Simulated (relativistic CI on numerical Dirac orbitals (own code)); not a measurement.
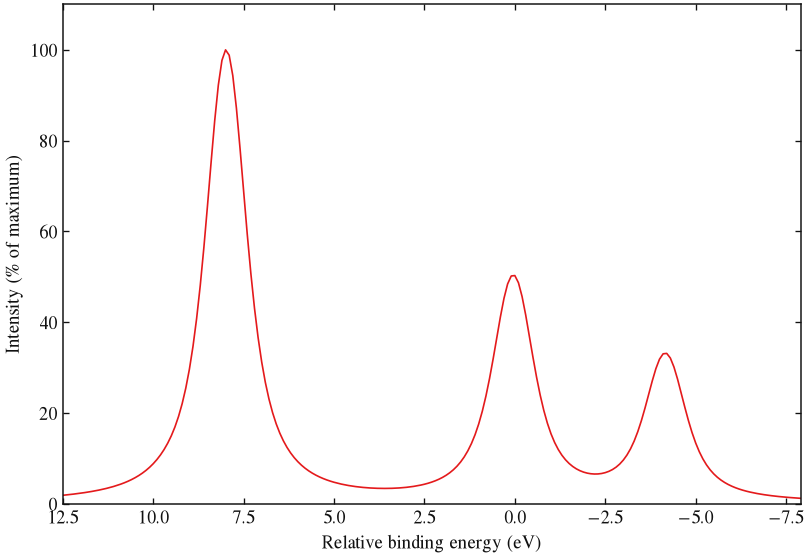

1s photoemission of nominal Cu³⁺ (d⁸) with U_dd = 8.1, U_pd = 11.5, 10Dq = 1.7 (ligand 0.1), V(eg) = 1.45, V(t2g) = −0.79 eV, final-state hopping scaled by 1. Charge-transfer multiplet model of a cubic metal–ligand cluster, up to 2 ligand holes (L), atomic integrals computed for Dirac–Coulomb–Breit ions and scaled by 0.8, 300 K, Voigt broadening (Lorentzian 1.1 eV, Gaussian 0.6 eV). Energies are counted from the highest peak in the lower part of the range.

### Estimate the charge-transfer energy Δ and the make-up of the ground state.

Δ = 0.6 eV, below U_dd, on the charge-transfer side of the Zaanen–Sawatzky–Allen scheme. The ground state is 77 % d⁸, 23 % d⁹L and 1 % d¹⁰L², with 8.24 d electrons and S = 1.00. The main maxima lie at −4.2 eV (33), 0.0 eV (50) and 8.0 eV (100), heights in % of the largest.
